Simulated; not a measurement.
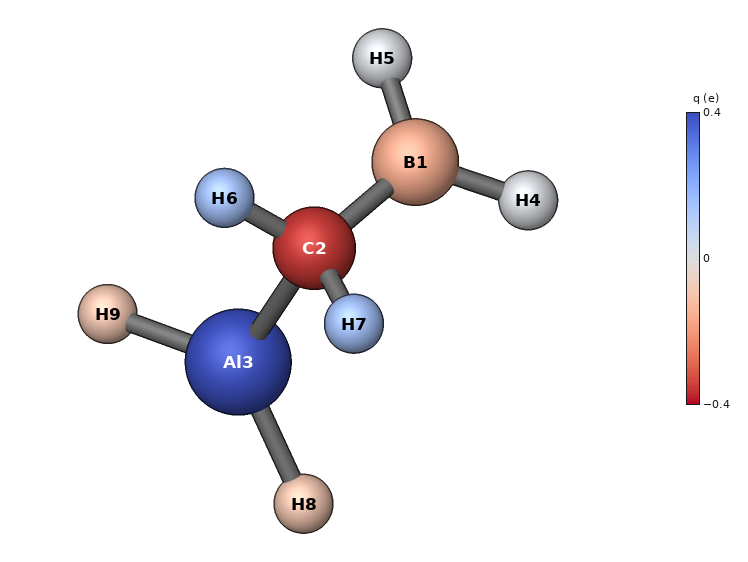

Atoms are coloured by their Mulliken charges. The computed structure is the end point of a PBE0-D4/def2-TZVP optimisation. No frequency run is at hand to confirm it as a minimum. Method: RKS PBE0-D4/def2-TZVP.

List the Mulliken charges.

```tsv
atom	value (e)
B1	−0.15
C2	−0.35
Al3	0.39
H4	0.01
H5	0.01
H6	0.14
H7	0.14
H8	−0.09
H9	−0.09
```

Mulliken values depend strongly on the basis set and can even reverse the polarity of a bond.

Cost: the PBE0-D4/def2-TZVP relaxation behind this (9 atoms in its input) took 22 s (wall time) on 2 threads of Arm Neoverse V1. The host was shared, so the time is rough. The program was a development build.
